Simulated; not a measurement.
# Stack of 2H-WSe2 under Zr2CS2 MXene, upper layer turned by 180° in a perpendicular field, part 2 of 4

What dipole does a perpendicular field induce in the stack of 2H-WSe2 under Zr2CS2 MXene, upper layer turned by 180°? A positive field points along +c.

Plane-wave DFT, PBE-D3(BJ), built-in PAW (the session's first sound run).

So far. Step 2 (Relaxing the slab): The lattice constant a goes from 3.304 to 3.383 Å.

### Step 3. Atoms held, field 0

A sawtooth potential applies the field, turning back in the middle of the vacuum. With the dipole correction the typed value is the field outside the slab. The induced dipole is small, so the SCF threshold is tight.

The cell differs from the one that the last finished run ended in (c 57.011 → 29.939 Å).

Contents of input.yaml:

```yaml
crystal:
  lattice:
    - [3.3826690345, 0.0, 0.0]
    - [-1.6913345173, 2.9294773165, 0.0]
    - [0.0, 0.0, 29.9389645483]
  atoms:
    - { symbol: Se, position: [0.3333333333, 0.6666666667, 0.3006115988] }
    - { symbol: W, position: [0.0, 0.0, 0.3557063918] }
    - { symbol: Se, position: [0.3333333333, 0.6666666667, 0.410526401] }
    - { symbol: S, position: [0.0, 0.0, 0.5031960659] }
    - { symbol: Zr, position: [0.6666666667, 0.3333333333, 0.5568428356] }
    - { symbol: C, position: [0.3333333333, 0.6666666667, 0.6011335077] }
    - { symbol: Zr, position: [0.0, 0.0, 0.6460633702] }
    - { symbol: S, position: [0.6666666667, 0.3333333333, 0.6993884012] }
kpoints:
  mp_grid: { grid: [18, 18, 1] }
  band_path:
    path: [[0, 0, 0], [0.5, 0, 0], [0.33333333, 0.33333333, 0], [0, 0, 0]]
    npoints: 16
hamiltonian:
  xc: pbe
  dispersion: d3bj
scf:
  occupations: { method: fermi_dirac, width: 0.02585 }
  convergence: { dr2_threshold: 1.0e-10 }
efield:
  axis: 3
  dipole_correction: true
  ramp_position: 0.97
  ramp_width: 0.06
  amplitude: 0
output:
  dos: { projected: true, e_range: [-6, 5] }
  bader: true
  write_potential: true
  write_density: true
  volumetric_format: npy
  elf: true
```

Started as:

```console
> dft run input.yaml --threads 4 --pin off --max-ram 6144MiB --backend cpu --events-out ev --progress --plain --runs-dir out
```

Numbers of over 12 decimals in the logs are rounded to 6 here.

Output:

```text
[...]
Crystal: 8 atoms, lattice volume = 296.679 Å³
Basis set: ecut = 420 eV, 5813 PW (Γ)
Bands: 52, of which v1, the nominal top of the filled ones, is band 43 counted from 1 (42 counted from 0)
Symmetry: 6 space group operations
[...]
k-points: 37 of 324 (time reversal used)
[...]
SCF iter   1: F=—  HF=-31756.166909 eV  |F-HF|=—  |Δ(HF+E_count)|=         —  Δρ=3.09e-3  dr2=3.21e-1  ethr=1.77e-3  p=-0.089 e·Å  D=-5.46e-2 V/Å  ΔV_dip=1.63 eV  dr2_dipole=1.39e-1  V_vac-E_F(+/−)=6.29/4.66 eV  ⟨swp⟩=8.5  Hψ=8150  notcnv=0  defer=2
efield: sawtooth ramp at fractional position 0.9700 (set: `efield.ramp_position`, or a place that a band, a saddle search or an elastic batch's reference lends), width 0.0600; the density the first Hamiltonian is built on has a dipole p = -0.089 e·Å; the dipole correction subtracts the counter field D = -5.46e-2 V/Å, which shifts the + side's vacuum level by +1.63 eV against the − side's; the planar-averaged density in the ramp window peaks in size at 3.0e-5 e/Å³
[...]
SCF iter   2: F=—  HF=-31756.403438 eV  |F-HF|=—  |Δ(HF+E_count)|=   2.37e-1  Δρ=8.21e-3  dr2=7.86e0  ethr=3.73e-4  p=0.021 e·Å  D=1.28e-2 V/Å  ΔV_dip=-0.38 eV  dr2_dipole=4.21e0  V_vac-E_F(+/−)=5.86/6.24 eV  ⟨swp⟩=3.5  Hψ=3172  notcnv=0  defer=81  recentre
[...]
SCF iter  13: F=-31756.146797 eV  HF=-31756.146797 eV  |F-HF|=1.16e-10  |Δ(HF+E_count)|=  1.38e-10  Δρ=7.12e-8  dr2=5.78e-11  ethr=1.00e-12  p=-0.058 e·Å  D=-3.55e-2 V/Å  ΔV_dip=1.06 eV  dr2_dipole=1.29e-12  V_vac-E_F(+/−)=6.17/5.11 eV  ⟨swp⟩=10.8  Hψ=7669  notcnv=0
SCF 1 converged in 13 iterations: F = -31756.146797 eV  dr2 = 5.78e-11
[...]
NSCF: frozen V_eff on 49 k-points
efield: sawtooth ramp at fractional position 0.9700 (kept from the solve that this one continues, or follows in the run), width 0.0600; the density the first Hamiltonian is built on has a dipole p = -0.058 e·Å; the dipole correction subtracts the counter field D = -3.55e-2 V/Å, which shifts the + side's vacuum level by +1.06 eV against the − side's; the planar-averaged density in the ramp window peaks in size at 1.3e-5 e/Å³
[...]
SCF converged after 13 iterations
Free energy (F): -31756.146797 eV
[...]
Internal energy: -31756.142656 eV  (E = F + TS)
E sigma→0 (E₀):  -31756.144726 eV
Entropy (-TS):   -0.004141 eV (-0.518 meV/atom)
Fermi energy:    2.837130 eV
Dipole field:    D = -0.035477 V/Å  (p = -0.058167 e·Å, saw-weighted, corrected)
Work function:   Φ+ = 6.1705 eV   Φ− = 5.1084 eV
Levels:          The Fermi level and band energies are counted from a zero that moves with the ramp; work functions are not
[...]
--- Band table (eV; the first three rows and the last of 37) ---
  k-point 0: bands = [... 39 lower, 2.1384, 3.0249, 3.2982, 3.2982, 4.2302, 4.2302, 4.4044, 5.5231, ... 5 higher]
  k-point 1: bands = [... 39 lower, 2.2476, 2.9056, 2.9995, 3.1033, 4.2122, 4.4150, 4.5533, 5.4201, ... 5 higher]
  k-point 2: bands = [... 39 lower, 2.1671, 2.3397, 2.7640, 2.8256, 3.9821, 4.7225, 4.8209, 5.2076, ... 5 higher]
  k-point 36: bands = [... 39 lower, 0.6770, 0.6937, 0.7000, 2.7593, 4.0562, 5.3665, 5.6046, 5.6145, ... 5 higher]
--- Bader charges: 8 sites ---
  site symbol  charge [e]  shift [e]
     0     Se     -0.5565     0.0010
     1      W      1.1134     0.0021
     2     Se     -0.4981     0.0010
     3      S     -0.9810     0.0007
     4     Zr      1.9056     0.0013
     5      C     -1.9518     0.0013
     6     Zr      1.9133     0.0013
     7      S     -0.9449     0.0007
  estimated error of the sums over rays = 8.8e-4 e
```

It took 39 s on 4 threads of Arm Neoverse V2, shared host; peak memory 1.1 GiB.

In the SCF lines HF is the Harris–Foulkes energy and dr2 the Hartree energy of the density residual, in eV; the loop may stop once dr2 is under the threshold and the program's other checks hold. Hψ counts applications of the Hamiltonian.

This step gave:

```yaml
energy_at_zero_smearing: -31756.1447 eV
work_function_upper_face: 6.171 eV
work_function_lower_face: 5.108 eV
dipole_along_the_normal: -0.05817 e·Å
step_between_the_vacuum_levels: 1.062 eV
```

Running mean over a fixed 2.6 Å (it still follows the layers) of the planar mean; the ramp of the sawtooth is left out. Electron's electrostatic potential energy less the Fermi level against z:

```tsv
z (Å)	electron's electrostatic potential energy less the Fermi level (eV)
4	5.11
6	5.06
8	0.855
10	-8.78
12	-5.73
14	-0.299
16	-9.03
18	-9.26
20	-8.97
22	1.90
24	6.15
26	6.17
```

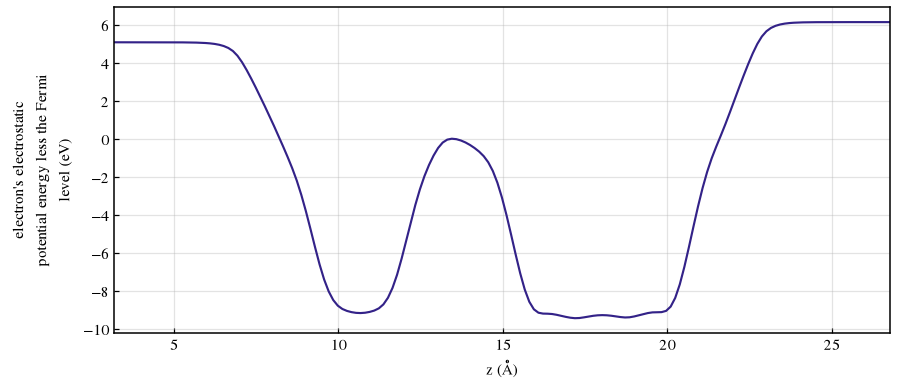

Electron's electrostatic potential energy less the Fermi level, plotted against z.

The density of states has structure finer than the step of the table below, so its rows give means over 0.25 eV, whole bins alone (the curve runs from -6 to 1.99 eV). Peaks (eV: height): -4.590: 10.7, -3.680: 12.1, -2.750: 12.7, -2.550: 17.1, -2.470: 13.7, -2.220: 14.8, -1.780: 12.9.

Table of density of states by energy, zero at the Fermi level; means over each step:

```tsv
energy (eV)	density of states (states/eV a cell)
-5.75	1.66
-5.50	2.35
-5.25	2.89
-5.00	2.66
-4.75	3.00
-4.50	4.48
-4.25	4.93
-4.00	4.97
-3.75	6.14
-3.50	5.42
-3.25	7.47
-3.00	5.81
-2.75	8.24
-2.50	10.9
-2.25	8.36
-2.00	8.82
-1.75	7.97
-1.50	6.43
-1.25	6.69
-1.00	5.16
-0.75	5.75
-0.50	3.57
-0.25	1.85
0.00	1.41
0.25	1.12
0.50	0.965
0.75	1.06
1.00	1.27
1.25	1.63
1.50	1.70
1.75	2.70
```

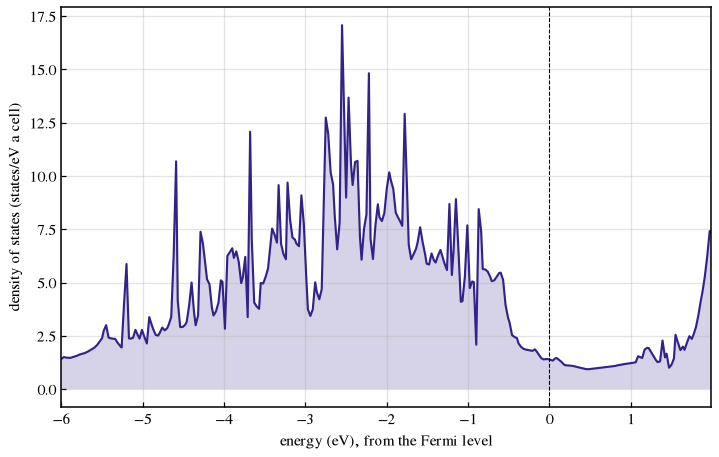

Density of states against energy.

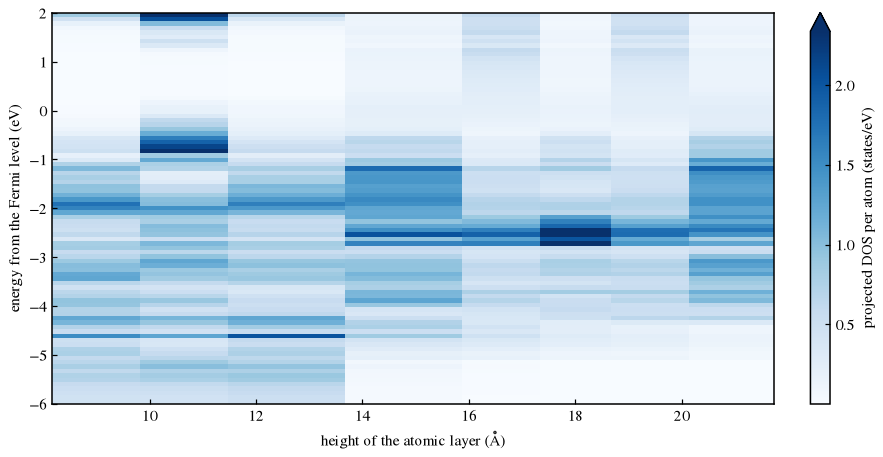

Projected DOS per atom over height of the atomic layer and energy from the Fermi level. Layers: Se W Se S Zr C Zr S from below.

Electronic bands along the path, in eV, zero at the Fermi level:

```tsv
point	band 40	band 41	band 42	band 43	band 44	band 45	band 46	band 47
Γ	-0.70	0.19	0.46	0.46	1.39	1.39	1.57	2.69
M	-1.19	-1.15	-0.93	-0.47	-0.45	2.06	2.38	2.46
K	-2.16	-2.14	-2.14	-0.08	1.22	2.53	2.77	2.78
Γ	-0.70	0.19	0.46	0.46	1.39	1.39	1.57	2.69
```

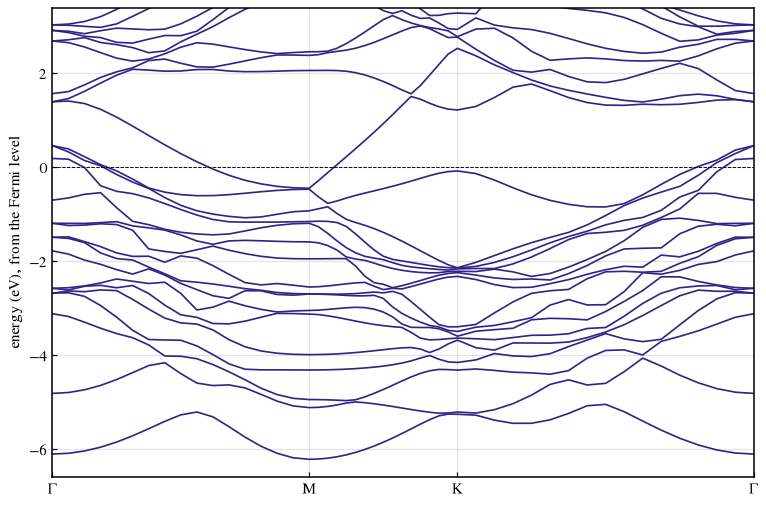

Electronic bands along the path.

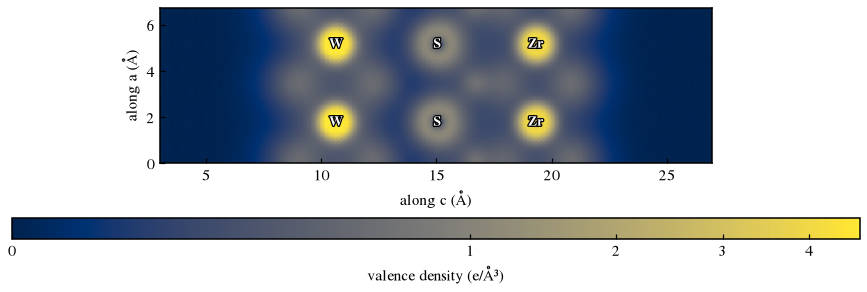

Valence density in the ca plane at fractional y = 1.000, with atoms of W and S and Zr within 0.2 Å of it. It is the smooth field of the valence electrons, not physical close to the nuclei. The map starts off the cell's origin, so that atoms lie inside it. The colour scale is stretched toward low values. The far vacuum is left out of the map.

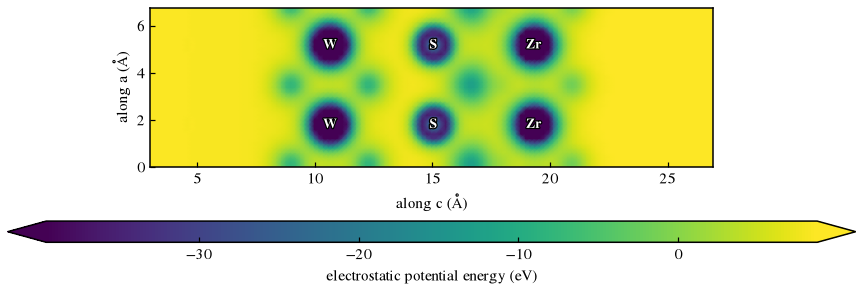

Electrostatic potential energy in the ca plane at fractional y = 1.000, with atoms of W and S and Zr within 0.2 Å of it. With pseudopotentials it is smooth inside the atoms' cores, unlike the true potential. The map starts off the cell's origin, so that atoms lie inside it. The far vacuum is left out of the map.

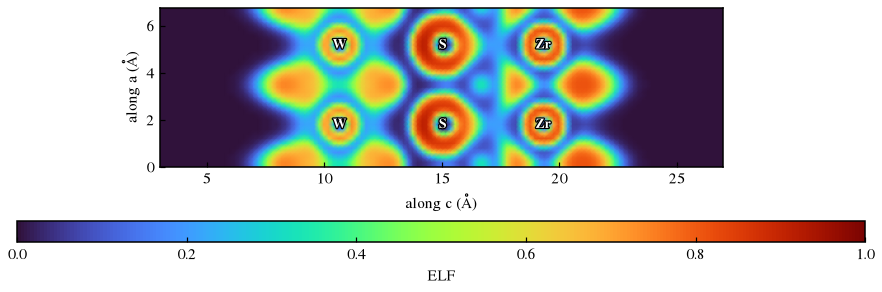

ELF in the ca plane at fractional y = 1.000, with atoms of W and S and Zr within 0.2 Å of it. It is the smooth field of the valence electrons, not physical close to the nuclei. The map starts off the cell's origin, so that atoms lie inside it. The far vacuum is left out of the map.

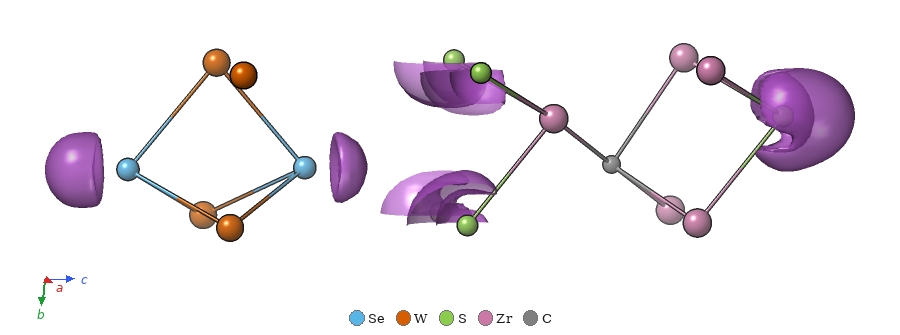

Surface of ELF = 0.84. Bonds to atoms that aren't drawn are left out.

The work function of the upper face is 6.17 eV.

### Step 4. Single point, field 0.1 V/Å

input.yaml, as its differences from that of step 3:

```diff
@@ -30,6 +30,4 @@
   ramp_width: 0.06
-  amplitude: 0
+  amplitude: 0.1
 output:
-  dos: { projected: true, e_range: [-6, 5] }
-  bader: true
   write_potential: true
@@ -37,2 +35 @@
   volumetric_format: npy
-  elf: true
```

Output:

```text
[...]
Crystal: 8 atoms, lattice volume = 296.679 Å³
Basis set: ecut = 420 eV, 5813 PW (Γ)
Bands: 52, of which v1, the nominal top of the filled ones, is band 43 counted from 1 (42 counted from 0)
Symmetry: 6 space group operations
[...]
k-points: 37 of 324 (time reversal used)
[...]
k-point 0: bands = [... 39 lower, 2.1318, 3.0170, 3.3030, 3.3030, 4.2339, 4.2339, 4.4102, 5.5071, ... 5 higher]
  k-point 1: bands = [... 39 lower, 2.2428, 2.9064, 2.9961, 3.1080, 4.2165, 4.4188, 4.5589, 5.4019, ... 5 higher]
  k-point 2: bands = [... 39 lower, 2.1705, 2.3362, 2.7688, 2.8195, 3.9867, 4.7265, 4.8251, 5.1843, ... 5 higher]
  k-point 36: bands = [... 39 lower, 0.6828, 0.6874, 0.7098, 2.7439, 4.0423, 5.3699, 5.6077, 5.6182, ... 5 higher]
[key lines of the parts left out:]
SCF converged after 18 iterations
Free energy (F): -31756.144763 eV
Fermi energy:    2.839444 eV
Dipole field:    D = 0.010660 V/Å  (p = 0.017477 e·Å, saw-weighted, corrected)
```

Run time: 33 s. Hardware: 4 threads; peak memory 1.1 GiB; 2.2 min of CPU time.

The dipole is 0.0175 e·Å, 0.0756 e·Å from its value without field.

### Step 5. Atoms held, field -0.1 V/Å

input.yaml, as its differences from that of step 4:

```diff
@@ -30,3 +30,3 @@
   ramp_width: 0.06
-  amplitude: 0.1
+  amplitude: -0.1
 output:
```

Output:

```text
[...]
Crystal: 8 atoms, lattice volume = 296.679 Å³
Basis set: ecut = 420 eV, 5813 PW (Γ)
Bands: 52, of which v1, the nominal top of the filled ones, is band 43 counted from 1 (42 counted from 0)
Symmetry: 6 space group operations
[...]
k-points: 37 of 324 (time reversal used)
[...]
k-point 0: bands = [... 39 lower, 2.1445, 3.0321, 3.2934, 3.2934, 4.2265, 4.2265, 4.3984, 5.5377, ... 5 higher]
  k-point 1: bands = [... 39 lower, 2.2520, 2.9040, 3.0032, 3.0986, 4.2079, 4.4111, 4.5477, 5.4366, ... 5 higher]
  k-point 2: bands = [... 39 lower, 2.1636, 2.3428, 2.7594, 2.8313, 3.9775, 4.7186, 4.8163, 5.2292, ... 5 higher]
  k-point 36: bands = [... 39 lower, 0.6728, 0.6777, 0.7130, 2.7733, 4.0688, 5.3629, 5.6014, 5.6106, ... 5 higher]
[key lines of the parts left out:]
SCF converged after 15 iterations
Free energy (F): -31756.156397 eV
Fermi energy:    2.834803 eV
Dipole field:    D = -0.081642 V/Å  (p = -0.133857 e·Å, saw-weighted, corrected)
```

Run time: 29 s. Hardware: 4 threads; peak memory 1 GiB; 1.9 min of CPU time.

The dipole is -0.134 e·Å, -0.0757 e·Å from its value without field.

### Step 6. Atoms held, field 0.5 V/Å

input.yaml, as its differences from that of step 5:

```diff
@@ -30,3 +30,3 @@
   ramp_width: 0.06
-  amplitude: -0.1
+  amplitude: 0.5
 output:
```

Output:

```text
[...]
Crystal: 8 atoms, lattice volume = 296.679 Å³
Basis set: ecut = 420 eV, 5813 PW (Γ)
Bands: 52, of which v1, the nominal top of the filled ones, is band 43 counted from 1 (42 counted from 0)
Symmetry: 6 space group operations
[...]
k-points: 37 of 324 (time reversal used)
[...]
k-point 0: bands = [... 39 lower, 2.1005, 2.9782, 3.3224, 3.3224, 4.2491, 4.2491, 4.4328, 5.4277, ... 5 higher]
  k-point 1: bands = [... 39 lower, 2.2189, 2.8969, 2.9890, 3.1271, 4.2338, 4.4346, 4.5800, 5.3088, ... 5 higher]
  k-point 2: bands = [... 39 lower, 2.1836, 2.3156, 2.7882, 2.7919, 4.0051, 4.7425, 4.8371, 5.0689, ... 5 higher]
  k-point 36: bands = [... 39 lower, 0.6568, 0.7156, 0.7753, 2.6678, 3.9722, 5.3820, 5.6201, 5.6205, ... 5 higher]
[key lines of the parts left out:]
SCF converged after 18 iterations
Free energy (F): -31756.212202 eV
Fermi energy:    2.848455 eV
Dipole field:    D = 0.194968 V/Å  (p = 0.319659 e·Å, saw-weighted, corrected)
```

Wall time 33 s (4 threads); peak memory 1.1 GiB; 2.2 min of CPU time.

The dipole is 0.320 e·Å, 0.378 e·Å from its value without field.

### Step 7. Atoms held, field -0.3 V/Å

input.yaml, as its differences from that of step 6:

```diff
@@ -30,4 +30,6 @@
   ramp_width: 0.06
-  amplitude: 0.5
+  amplitude: -0.3
 output:
+  dos: { projected: true, e_range: [-6, 5] }
+  bader: true
   write_potential: true
@@ -35 +37,2 @@
   volumetric_format: npy
+  elf: true
```

Output:

```text
[...]
Crystal: 8 atoms, lattice volume = 296.679 Å³
Basis set: ecut = 420 eV, 5813 PW (Γ)
Bands: 52, of which v1, the nominal top of the filled ones, is band 43 counted from 1 (42 counted from 0)
Symmetry: 6 space group operations
[...]
k-points: 37 of 324 (time reversal used)
[...]
--- Bader charges: 8 sites ---
  site symbol  charge [e]  shift [e]
     0     Se     -0.5413     0.0010
     1      W      1.1153     0.0020
     2     Se     -0.4999     0.0010
     3      S     -0.9803     0.0007
     4     Zr      1.9055     0.0013
     5      C     -1.9530     0.0013
     6     Zr      1.9133     0.0013
     7      S     -0.9596     0.0007
  estimated error of the sums over rays = 8.7e-4 e
[key lines of the parts left out:]
SCF converged after 14 iterations
Free energy (F): -31756.198320 eV
Fermi energy:    2.829956 eV
Dipole field:    D = -0.174075 V/Å  (p = -0.285405 e·Å, saw-weighted, corrected)
```

Wall time 41 s (4 threads); peak memory 1.1 GiB.

The dipole is -0.285 e·Å, -0.227 e·Å from its value without field.

[end of part 2 of 4]

[Logs are printed without paths, hosts, clocks, repeated set-up lines and the standing remarks that a program may print on its own settings, such as how far it seeks lower states.]

[Hosts, paths, dates, database ids (printed as entryN), source tags and the programs' standing remarks are cut or masked in the printed files.]

[Maps of the electrostatic potential energy from the program leave out the sawtooth potential of an applied field or a dipole correction, so their vacuum need not be flat; planar profiles and work functions include it.]
